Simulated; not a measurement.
# GaNH₄O: molecular dynamics (part 1 of 2)

- system: GaNH₄O
- method: RKS B3LYP-D4/def2-mTZVP

It belongs to a series of runs on one base structure; here: dynamics from the start. Figures and captions count atoms from 1; the log counts them from 0 in places.

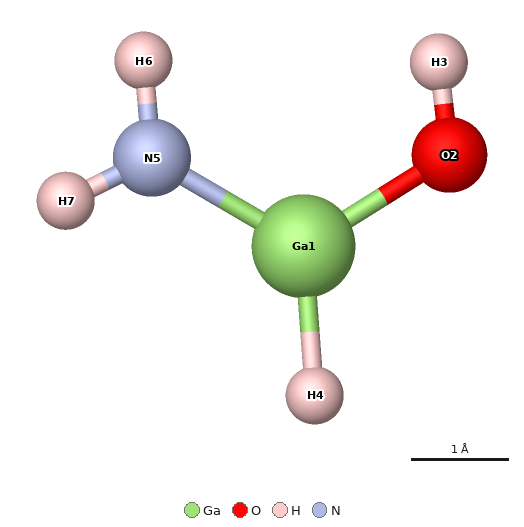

**Figure 1.** The starting structure (ball-and-stick view, seen on its broad side; atoms are numbered from 1 in the order of the input). Sticks mark near contacts. Bond lengths as drawn: Ga–H 1.55 Å, Ga–N 1.83 Å, Ga–O 1.80 Å, H–N 1.01 Å and H–O 0.97 Å.

### The input
```yaml
crystal:
  periodic: [false, false, false]
  atoms:
    - { symbol: Ga, position_ang: [-0.027611, 0.05541, -0.049573] }
    - { symbol: O, position_ang: [-0.027249, -0.268727, 1.722885] }
    - { symbol: H, position_ang: [-0.891812, -0.447196, 2.11351] }
    - { symbol: H, position_ang: [1.332684, 0.350163, -0.732704] }
    - { symbol: "N", position_ang: [-1.627429, 0.018158, -0.929408] }
    - { symbol: H, position_ang: [-2.519133, -0.17454, -0.497063] }
    - { symbol: H, position_ang: [-1.72145, 0.185333, -1.920547] }
basis:
  gaussian: { orbitals: def2-mTZVP }
hamiltonian:
  xc: b3lyp
  dispersion: d4
md:
  timestep: 0.5
  n_steps: 150
  ensemble: nvt_nose_hoover
  temperature: 1500.0
  initial_velocities: maxwell_boltzmann
  seed: 734232
  nose_hoover: { tau: 50.0, chain_length: 5 }
```

Hardware: 1 thread of Arm Neoverse V2, 24 GiB of memory available, shared host.

Launched with:
```bash
dft run input.yaml --threads 1 --pin off --max-ram 2048MiB --backend cpu --events-out ev --progress --plain --runs-dir out
```

### The program's output
```
Engine: dft, aarch64-unknown-linux-gnu
Functional definition: B3LYP
  parameter a0 = 0.2
  parameter ax = 0.72
  parameter ac = 0.81
  exchange = (1 - a0 - ax)*slater_x + ax*b88_x + a0*exact_x
  correlation = (1 - ac)*vwn_rpa_c + ac*lyp_c
903 factors; integrals over basis functions are off by at most 5.6e-4 eV
mean field evaluation 1: about -55969.7663 eV, gradient 9.2e1 eV
mean field evaluation 2: about -55929.3973 eV, gradient 1.6e2 eV
mean field evaluation 4: about -55983.9072 eV, gradient 9.8e0 eV
mean field evaluation 8: about -55984.0965 eV, gradient 2.3e-1 eV
mean field evaluation 16: about -55984.0966 eV, gradient 1.3e-5 eV
mean field -55984.09657827 eV, -2057.3776018680 hartree, gradient 1.3e-5 eV, S^2 0.000000; 0 other end points of the search recorded, 0 dependent functions left out
the calculation of the forces begins
reference -55984.09680443 eV, -2057.3776101790 hartree; 25, 25 occupied and 66, 66 virtual orbitals, 903 factors
md step     0: t =     0.00 fs  T =  1500.0 K  F+E_penalty+E_count = -55984.26023254 eV  E_kin = 0.969450 eV  conserved = -55983.29078255 eV  (26 SCF iters)
these checks for a lower state are left out or cut short: starts, cluster_reference, orbital_swaps, neighbouring_geometries, increment
903 factors; integrals over basis functions are off by at most 5.7e-4 eV
mean field -55984.07613426 eV, -2057.3768505645 hartree, gradient 2.4e-5 eV, S^2 0.000000; 0 other end points of the search recorded, 0 dependent functions left out
the calculation of the forces begins
reference -55984.07636099 eV, -2057.3768588965 hartree; 25, 25 occupied and 66, 66 virtual orbitals, 903 factors
md step     1: t =     0.50 fs  T =  1468.2 K  F+E_penalty+E_count = -55984.23939761 eV  E_kin = 0.948891 eV  conserved = -55983.29050744 eV  (29 SCF iters, 3 dispersion substeps)
[... from here on the SCF iterations and repeated set-up lines of each step are left out, up to the last step ...]
md step     2: t =     1.00 fs  T =  1382.2 K  F+E_penalty+E_count = -55984.18273612 eV  E_kin = 0.893288 eV  conserved = -55983.28945422 eV  (29 SCF iters, 3 dispersion substeps)
md step     3: t =     1.50 fs  T =  1266.9 K  F+E_penalty+E_count = -55984.10694310 eV  E_kin = 0.818800 eV  conserved = -55983.28816736 eV  (29 SCF iters, 3 dispersion substeps)
md step     4: t =     2.00 fs  T =  1152.9 K  F+E_penalty+E_count = -55984.03228279 eV  E_kin = 0.745137 eV  conserved = -55983.28721114 eV  (29 SCF iters, 3 dispersion substeps)
md step     5: t =     2.50 fs  T =  1063.4 K  F+E_penalty+E_count = -55983.97400302 eV  E_kin = 0.687259 eV  conserved = -55983.28687978 eV  (30 SCF iters, 3 dispersion substeps)
md step     6: t =     3.00 fs  T =  1007.1 K  F+E_penalty+E_count = -55983.93775378 eV  E_kin = 0.650902 eV  conserved = -55983.28709218 eV  (29 SCF iters, 3 dispersion substeps)
md step     7: t =     3.50 fs  T =   980.0 K  F+E_penalty+E_count = -55983.92058263 eV  E_kin = 0.633405 eV  conserved = -55983.28756030 eV  (29 SCF iters, 3 dispersion substeps)
md step     8: t =     4.00 fs  T =   971.2 K  F+E_penalty+E_count = -55983.91515313 eV  E_kin = 0.627673 eV  conserved = -55983.28804576 eV  (29 SCF iters, 3 dispersion substeps)
md step     9: t =     4.50 fs  T =   968.3 K  F+E_penalty+E_count = -55983.91348980 eV  E_kin = 0.625824 eV  conserved = -55983.28845889 eV  (29 SCF iters, 3 dispersion substeps)
md step    10: t =     5.00 fs  T =   960.8 K  F+E_penalty+E_count = -55983.90868737 eV  E_kin = 0.620984 eV  conserved = -55983.28876579 eV  (29 SCF iters, 3 dispersion substeps)
md step    11: t =     5.50 fs  T =   941.2 K  F+E_penalty+E_count = -55983.89576566 eV  E_kin = 0.608288 eV  conserved = -55983.28885065 eV  (30 SCF iters, 3 dispersion substeps)
md step    12: t =     6.00 fs  T =   907.9 K  F+E_penalty+E_count = -55983.87353794 eV  E_kin = 0.586752 eV  conserved = -55983.28850653 eV  (31 SCF iters, 3 dispersion substeps)
md step    13: t =     6.50 fs  T =   869.4 K  F+E_penalty+E_count = -55983.84746147 eV  E_kin = 0.561900 eV  conserved = -55983.28766091 eV  (30 SCF iters, 3 dispersion substeps)
md step    14: t =     7.00 fs  T =   844.8 K  F+E_penalty+E_count = -55983.83016319 eV  E_kin = 0.545975 eV  conserved = -55983.28670097 eV  (30 SCF iters, 3 dispersion substeps)
md step    15: t =     7.50 fs  T =   853.9 K  F+E_penalty+E_count = -55983.83534431 eV  E_kin = 0.551895 eV  conserved = -55983.28641909 eV  (30 SCF iters, 3 dispersion substeps)
md step    16: t =     8.00 fs  T =   901.5 K  F+E_penalty+E_count = -55983.86644623 eV  E_kin = 0.582641 eV  conserved = -55983.28729721 eV  (30 SCF iters, 3 dispersion substeps)
md step    17: t =     8.50 fs  T =   967.7 K  F+E_penalty+E_count = -55983.91016505 eV  E_kin = 0.625398 eV  conserved = -55983.28886452 eV  (28 SCF iters, 3 dispersion substeps)
md step    18: t =     9.00 fs  T =  1018.2 K  F+E_penalty+E_count = -55983.94334400 eV  E_kin = 0.658061 eV  conserved = -55983.29006983 eV  (29 SCF iters, 3 dispersion substeps)
md step    19: t =     9.50 fs  T =  1026.4 K  F+E_penalty+E_count = -55983.94804554 eV  E_kin = 0.663345 eV  conserved = -55983.29024186 eV  (30 SCF iters, 3 dispersion substeps)
md step    20: t =    10.00 fs  T =   987.6 K  F+E_penalty+E_count = -55983.92147018 eV  E_kin = 0.638269 eV  conserved = -55983.28952807 eV  (30 SCF iters, 3 dispersion substeps)
md step    21: t =    10.50 fs  T =   917.0 K  F+E_penalty+E_count = -55983.87412874 eV  E_kin = 0.592665 eV  conserved = -55983.28857715 eV  (30 SCF iters, 3 dispersion substeps)
md step    22: t =    11.00 fs  T =   836.1 K  F+E_penalty+E_count = -55983.82046463 eV  E_kin = 0.540394 eV  conserved = -55983.28795363 eV  (30 SCF iters, 3 dispersion substeps)
md step    23: t =    11.50 fs  T =   760.1 K  F+E_penalty+E_count = -55983.77039963 eV  E_kin = 0.491248 eV  conserved = -55983.28778283 eV  (30 SCF iters, 3 dispersion substeps)
md step    24: t =    12.00 fs  T =   694.2 K  F+E_penalty+E_count = -55983.72714056 eV  E_kin = 0.448670 eV  conserved = -55983.28783087 eV  (30 SCF iters, 3 dispersion substeps)
md step    25: t =    12.50 fs  T =   638.4 K  F+E_penalty+E_count = -55983.69032575 eV  E_kin = 0.412569 eV  conserved = -55983.28783307 eV  (30 SCF iters, 3 dispersion substeps)
md step    26: t =    13.00 fs  T =   592.5 K  F+E_penalty+E_count = -55983.65988434 eV  E_kin = 0.382948 eV  conserved = -55983.28772110 eV  (30 SCF iters, 3 dispersion substeps)
md step    27: t =    13.50 fs  T =   558.7 K  F+E_penalty+E_count = -55983.63719790 eV  E_kin = 0.361081 eV  conserved = -55983.28761127 eV  (30 SCF iters, 3 dispersion substeps)
md step    28: t =    14.00 fs  T =   538.6 K  F+E_penalty+E_count = -55983.62354130 eV  E_kin = 0.348098 eV  conserved = -55983.28766072 eV  (29 SCF iters, 3 dispersion substeps)
md step    29: t =    14.50 fs  T =   530.5 K  F+E_penalty+E_count = -55983.61784837 eV  E_kin = 0.342888 eV  conserved = -55983.28792886 eV  (30 SCF iters, 3 dispersion substeps)
md step    30: t =    15.00 fs  T =   528.2 K  F+E_penalty+E_count = -55983.61590072 eV  E_kin = 0.341352 eV  conserved = -55983.28830679 eV  (30 SCF iters, 3 dispersion substeps)
md step    31: t =    15.50 fs  T =   523.1 K  F+E_penalty+E_count = -55983.61202364 eV  E_kin = 0.338071 eV  conserved = -55983.28854083 eV  (30 SCF iters, 3 dispersion substeps)
md step    32: t =    16.00 fs  T =   510.5 K  F+E_penalty+E_count = -55983.60286167 eV  E_kin = 0.329928 eV  conserved = -55983.28838431 eV  (30 SCF iters, 3 dispersion substeps)
md step    33: t =    16.50 fs  T =   494.1 K  F+E_penalty+E_count = -55983.59087452 eV  E_kin = 0.319362 eV  conserved = -55983.28784726 eV  (30 SCF iters, 3 dispersion substeps)
md step    34: t =    17.00 fs  T =   485.7 K  F+E_penalty+E_count = -55983.58396710 eV  E_kin = 0.313893 eV  conserved = -55983.28731677 eV  (30 SCF iters, 3 dispersion substeps)
md step    35: t =    17.50 fs  T =   496.3 K  F+E_penalty+E_count = -55983.58981404 eV  E_kin = 0.320748 eV  conserved = -55983.28726372 eV  (30 SCF iters, 3 dispersion substeps)
md step    36: t =    18.00 fs  T =   527.1 K  F+E_penalty+E_count = -55983.60918914 eV  E_kin = 0.340695 eV  conserved = -55983.28773561 eV  (27 SCF iters, 3 dispersion substeps)
md step    37: t =    18.50 fs  T =   568.3 K  F+E_penalty+E_count = -55983.63521861 eV  E_kin = 0.367319 eV  conserved = -55983.28830799 eV  (30 SCF iters, 3 dispersion substeps)
md step    38: t =    19.00 fs  T =   607.0 K  F+E_penalty+E_count = -55983.65917963 eV  E_kin = 0.392290 eV  conserved = -55983.28860078 eV  (30 SCF iters, 3 dispersion substeps)
md step    39: t =    19.50 fs  T =   635.1 K  F+E_penalty+E_count = -55983.67594197 eV  E_kin = 0.410459 eV  conserved = -55983.28862530 eV  (30 SCF iters, 3 dispersion substeps)
md step    40: t =    20.00 fs  T =   650.3 K  F+E_penalty+E_count = -55983.68419513 eV  E_kin = 0.420290 eV  conserved = -55983.28858038 eV  (30 SCF iters, 3 dispersion substeps)
md step    41: t =    20.50 fs  T =   652.5 K  F+E_penalty+E_count = -55983.68393676 eV  E_kin = 0.421688 eV  conserved = -55983.28853152 eV  (30 SCF iters, 3 dispersion substeps)
md step    42: t =    21.00 fs  T =   642.3 K  F+E_penalty+E_count = -55983.67558381 eV  E_kin = 0.415130 eV  conserved = -55983.28838810 eV  (31 SCF iters, 3 dispersion substeps)
md step    43: t =    21.50 fs  T =   623.1 K  F+E_penalty+E_count = -55983.66120136 eV  E_kin = 0.402725 eV  conserved = -55983.28807727 eV  (31 SCF iters, 3 dispersion substeps)
md step    44: t =    22.00 fs  T =   602.1 K  F+E_penalty+E_count = -55983.64550378 eV  E_kin = 0.389120 eV  conserved = -55983.28765154 eV  (31 SCF iters, 3 dispersion substeps)
md step    45: t =    22.50 fs  T =   589.1 K  F+E_penalty+E_count = -55983.63502966 eV  E_kin = 0.380706 eV  conserved = -55983.28726355 eV  (31 SCF iters, 3 dispersion substeps)
md step    46: t =    23.00 fs  T =   593.1 K  F+E_penalty+E_count = -55983.63578373 eV  E_kin = 0.383352 eV  conserved = -55983.28708560 eV  (31 SCF iters, 3 dispersion substeps)
md step    47: t =    23.50 fs  T =   618.6 K  F+E_penalty+E_count = -55983.65055007 eV  E_kin = 0.399776 eV  conserved = -55983.28723850 eV  (30 SCF iters, 3 dispersion substeps)
md step    48: t =    24.00 fs  T =   661.8 K  F+E_penalty+E_count = -55983.67703109 eV  E_kin = 0.427728 eV  conserved = -55983.28773678 eV  (30 SCF iters, 3 dispersion substeps)
md step    49: t =    24.50 fs  T =   711.6 K  F+E_penalty+E_count = -55983.70771293 eV  E_kin = 0.459875 eV  conserved = -55983.28844204 eV  (30 SCF iters, 3 dispersion substeps)
md step    50: t =    25.00 fs  T =   752.1 K  F+E_penalty+E_count = -55983.73214866 eV  E_kin = 0.486078 eV  conserved = -55983.28904774 eV  (30 SCF iters, 3 dispersion substeps)
md step    51: t =    25.50 fs  T =   770.6 K  F+E_penalty+E_count = -55983.74173151 eV  E_kin = 0.498064 eV  conserved = -55983.28917349 eV  (30 SCF iters, 3 dispersion substeps)
md step    52: t =    26.00 fs  T =   765.6 K  F+E_penalty+E_count = -55983.73529836 eV  E_kin = 0.494780 eV  conserved = -55983.28863352 eV  (31 SCF iters, 3 dispersion substeps)
md step    53: t =    26.50 fs  T =   749.7 K  F+E_penalty+E_count = -55983.72152628 eV  E_kin = 0.484552 eV  conserved = -55983.28772261 eV  (31 SCF iters, 3 dispersion substeps)
md step    54: t =    27.00 fs  T =   743.6 K  F+E_penalty+E_count = -55983.71427217 eV  E_kin = 0.480566 eV  conserved = -55983.28710852 eV  (28 SCF iters, 3 dispersion substeps)
md step    55: t =    27.50 fs  T =   760.8 K  F+E_penalty+E_count = -55983.72279909 eV  E_kin = 0.491705 eV  conserved = -55983.28723019 eV  (31 SCF iters, 3 dispersion substeps)
md step    56: t =    28.00 fs  T =   799.2 K  F+E_penalty+E_count = -55983.74537048 eV  E_kin = 0.516517 eV  conserved = -55983.28788619 eV  (31 SCF iters, 3 dispersion substeps)
md step    57: t =    28.50 fs  T =   844.0 K  F+E_penalty+E_count = -55983.77190039 eV  E_kin = 0.545500 eV  conserved = -55983.28854645 eV  (31 SCF iters, 3 dispersion substeps)
md step    58: t =    29.00 fs  T =   879.1 K  F+E_penalty+E_count = -55983.79158820 eV  E_kin = 0.568183 eV  conserved = -55983.28887976 eV  (30 SCF iters, 3 dispersion substeps)
md step    59: t =    29.50 fs  T =   894.7 K  F+E_penalty+E_count = -55983.79815453 eV  E_kin = 0.578239 eV  conserved = -55983.28887763 eV  (31 SCF iters, 3 dispersion substeps)
md step    60: t =    30.00 fs  T =   888.7 K  F+E_penalty+E_count = -55983.79049852 eV  E_kin = 0.574371 eV  conserved = -55983.28865750 eV  (31 SCF iters, 3 dispersion substeps)
md step    61: t =    30.50 fs  T =   865.0 K  F+E_penalty+E_count = -55983.77122908 eV  E_kin = 0.559024 eV  conserved = -55983.28830457 eV  (30 SCF iters, 3 dispersion substeps)
md step    62: t =    31.00 fs  T =   831.1 K  F+E_penalty+E_count = -55983.74536619 eV  E_kin = 0.537109 eV  conserved = -55983.28786932 eV  (30 SCF iters, 3 dispersion substeps)
md step    63: t =    31.50 fs  T =   796.9 K  F+E_penalty+E_count = -55983.71941600 eV  E_kin = 0.515034 eV  conserved = -55983.28742696 eV  (30 SCF iters, 3 dispersion substeps)
md step    64: t =    32.00 fs  T =   772.7 K  F+E_penalty+E_count = -55983.70007304 eV  E_kin = 0.499394 eV  conserved = -55983.28709516 eV  (30 SCF iters, 3 dispersion substeps)
md step    65: t =    32.50 fs  T =   766.0 K  F+E_penalty+E_count = -55983.69231157 eV  E_kin = 0.495093 eV  conserved = -55983.28700082 eV  (30 SCF iters, 3 dispersion substeps)
md step    66: t =    33.00 fs  T =   778.8 K  F+E_penalty+E_count = -55983.69736408 eV  E_kin = 0.503355 eV  conserved = -55983.28723286 eV  (30 SCF iters, 3 dispersion substeps)
md step    67: t =    33.50 fs  T =   805.1 K  F+E_penalty+E_count = -55983.71133668 eV  E_kin = 0.520354 eV  conserved = -55983.28779923 eV  (30 SCF iters, 3 dispersion substeps)
md step    68: t =    34.00 fs  T =   831.2 K  F+E_penalty+E_count = -55983.72517602 eV  E_kin = 0.537185 eV  conserved = -55983.28858202 eV  (31 SCF iters, 3 dispersion substeps)
md step    69: t =    34.50 fs  T =   838.4 K  F+E_penalty+E_count = -55983.72667689 eV  E_kin = 0.541880 eV  conserved = -55983.28930231 eV  (31 SCF iters, 3 dispersion substeps)
md step    70: t =    35.00 fs  T =   810.5 K  F+E_penalty+E_count = -55983.70497245 eV  E_kin = 0.523855 eV  conserved = -55983.28955096 eV  (31 SCF iters, 3 dispersion substeps)
md step    71: t =    35.50 fs  T =   742.7 K  F+E_penalty+E_count = -55983.65680910 eV  E_kin = 0.480021 eV  conserved = -55983.28898146 eV  (31 SCF iters, 3 dispersion substeps)
md step    72: t =    36.00 fs  T =   649.0 K  F+E_penalty+E_count = -55983.59149582 eV  E_kin = 0.419452 eV  conserved = -55983.28766285 eV  (31 SCF iters, 3 dispersion substeps)
md step    73: t =    36.50 fs  T =   559.8 K  F+E_penalty+E_count = -55983.52940357 eV  E_kin = 0.361769 eV  conserved = -55983.28628471 eV  (27 SCF iters, 3 dispersion substeps)
md step    74: t =    37.00 fs  T =   506.1 K  F+E_penalty+E_count = -55983.49150200 eV  E_kin = 0.327115 eV  conserved = -55983.28576152 eV  (31 SCF iters, 3 dispersion substeps)
md step    75: t =    37.50 fs  T =   500.7 K  F+E_penalty+E_count = -55983.48598932 eV  E_kin = 0.323590 eV  conserved = -55983.28639911 eV  (31 SCF iters, 3 dispersion substeps)
md step    76: t =    38.00 fs  T =   530.5 K  F+E_penalty+E_count = -55983.50371987 eV  E_kin = 0.342866 eV  conserved = -55983.28759553 eV  (31 SCF iters, 3 dispersion substeps)
md step    77: t =    38.50 fs  T =   569.1 K  F+E_penalty+E_count = -55983.52660879 eV  E_kin = 0.367838 eV  conserved = -55983.28849178 eV  (31 SCF iters, 3 dispersion substeps)
md step    78: t =    39.00 fs  T =   594.8 K  F+E_penalty+E_count = -55983.54018237 eV  E_kin = 0.384399 eV  conserved = -55983.28871273 eV  (31 SCF iters, 3 dispersion substeps)
md step    79: t =    39.50 fs  T =   599.7 K  F+E_penalty+E_count = -55983.53971704 eV  E_kin = 0.387574 eV  conserved = -55983.28842116 eV  (31 SCF iters, 3 dispersion substeps)
md step    80: t =    40.00 fs  T =   588.4 K  F+E_penalty+E_count = -55983.52853075 eV  E_kin = 0.380264 eV  conserved = -55983.28793116 eV  (31 SCF iters, 3 dispersion substeps)
md step    81: t =    40.50 fs  T =   571.1 K  F+E_penalty+E_count = -55983.51353875 eV  E_kin = 0.369120 eV  conserved = -55983.28744148 eV  (31 SCF iters, 3 dispersion substeps)
md step    82: t =    41.00 fs  T =   559.1 K  F+E_penalty+E_count = -55983.50206180 eV  E_kin = 0.361371 eV  conserved = -55983.28703889 eV  (30 SCF iters, 3 dispersion substeps)
md step    83: t =    41.50 fs  T =   561.8 K  F+E_penalty+E_count = -55983.50019507 eV  E_kin = 0.363102 eV  conserved = -55983.28679210 eV  (31 SCF iters, 3 dispersion substeps)
md step    84: t =    42.00 fs  T =   584.8 K  F+E_penalty+E_count = -55983.51155456 eV  E_kin = 0.377947 eV  conserved = -55983.28678708 eV  (31 SCF iters, 3 dispersion substeps)
md step    85: t =    42.50 fs  T =   627.8 K  F+E_penalty+E_count = -55983.53589756 eV  E_kin = 0.405720 eV  conserved = -55983.28709115 eV  (30 SCF iters, 3 dispersion substeps)
md step    86: t =    43.00 fs  T =   683.0 K  F+E_penalty+E_count = -55983.56813013 eV  E_kin = 0.441446 eV  conserved = -55983.28768977 eV  (30 SCF iters, 3 dispersion substeps)
md step    87: t =    43.50 fs  T =   736.1 K  F+E_penalty+E_count = -55983.59865310 eV  E_kin = 0.475714 eV  conserved = -55983.28842960 eV  (31 SCF iters, 3 dispersion substeps)
md step    88: t =    44.00 fs  T =   769.3 K  F+E_penalty+E_count = -55983.61588581 eV  E_kin = 0.497187 eV  conserved = -55983.28900092 eV  (31 SCF iters, 3 dispersion substeps)
md step    89: t =    44.50 fs  T =   769.6 K  F+E_penalty+E_count = -55983.61112081 eV  E_kin = 0.497376 eV  conserved = -55983.28901867 eV  (31 SCF iters, 3 dispersion substeps)
md step    90: t =    45.00 fs  T =   736.9 K  F+E_penalty+E_count = -55983.58430132 eV  E_kin = 0.476235 eV  conserved = -55983.28825590 eV  (30 SCF iters, 3 dispersion substeps)
md step    91: t =    45.50 fs  T =   688.6 K  F+E_penalty+E_count = -55983.54711346 eV  E_kin = 0.445045 eV  conserved = -55983.28695664 eV  (28 SCF iters, 3 dispersion substeps)
md step    92: t =    46.00 fs  T =   653.6 K  F+E_penalty+E_count = -55983.51896676 eV  E_kin = 0.422425 eV  conserved = -55983.28590112 eV  (31 SCF iters, 3 dispersion substeps)
md step    93: t =    46.50 fs  T =   655.0 K  F+E_penalty+E_count = -55983.51543031 eV  E_kin = 0.423325 eV  conserved = -55983.28586866 eV  (31 SCF iters, 3 dispersion substeps)
md step    94: t =    47.00 fs  T =   694.2 K  F+E_penalty+E_count = -55983.53712286 eV  E_kin = 0.448649 eV  conserved = -55983.28682318 eV  (30 SCF iters, 3 dispersion substeps)
md step    95: t =    47.50 fs  T =   751.5 K  F+E_penalty+E_count = -55983.57026259 eV  E_kin = 0.485704 eV  conserved = -55983.28786696 eV  (30 SCF iters, 3 dispersion substeps)
md step    96: t =    48.00 fs  T =   804.2 K  F+E_penalty+E_count = -55983.59927157 eV  E_kin = 0.519753 eV  conserved = -55983.28820506 eV  (30 SCF iters, 3 dispersion substeps)
md step    97: t =    48.50 fs  T =   842.9 K  F+E_penalty+E_count = -55983.61823805 eV  E_kin = 0.544761 eV  conserved = -55983.28789798 eV  (32 SCF iters, 3 dispersion substeps)
md step    98: t =    49.00 fs  T =   872.0 K  F+E_penalty+E_count = -55983.63067503 eV  E_kin = 0.563567 eV  conserved = -55983.28753387 eV  (30 SCF iters, 3 dispersion substeps)
md step    99: t =    49.50 fs  T =   898.6 K  F+E_penalty+E_count = -55983.64155449 eV  E_kin = 0.580750 eV  conserved = -55983.28746285 eV  (31 SCF iters, 3 dispersion substeps)
md step   100: t =    50.00 fs  T =   924.7 K  F+E_penalty+E_count = -55983.65207523 eV  E_kin = 0.597611 eV  conserved = -55983.28756935 eV  (31 SCF iters, 3 dispersion substeps)
md step   101: t =    50.50 fs  T =   948.4 K  F+E_penalty+E_count = -55983.66080549 eV  E_kin = 0.612948 eV  conserved = -55983.28761096 eV  (31 SCF iters, 3 dispersion substeps)
md step   102: t =    51.00 fs  T =   968.6 K  F+E_penalty+E_count = -55983.66692944 eV  E_kin = 0.625979 eV  conserved = -55983.28752726 eV  (29 SCF iters, 3 dispersion substeps)
md step   103: t =    51.50 fs  T =   986.1 K  F+E_penalty+E_count = -55983.67121167 eV  E_kin = 0.637331 eV  conserved = -55983.28743172 eV  (30 SCF iters, 3 dispersion substeps)
md step   104: t =    52.00 fs  T =  1002.2 K  F+E_penalty+E_count = -55983.67452334 eV  E_kin = 0.647740 eV  conserved = -55983.28744144 eV  (30 SCF iters, 3 dispersion substeps)
```

The B3LYP-D4/def2-mTZVP dynamics run behind this (7 atoms in its input) took 7.5 min of wall time on one thread of Arm Neoverse V2. The machine was shared with other jobs. The program was a development build.
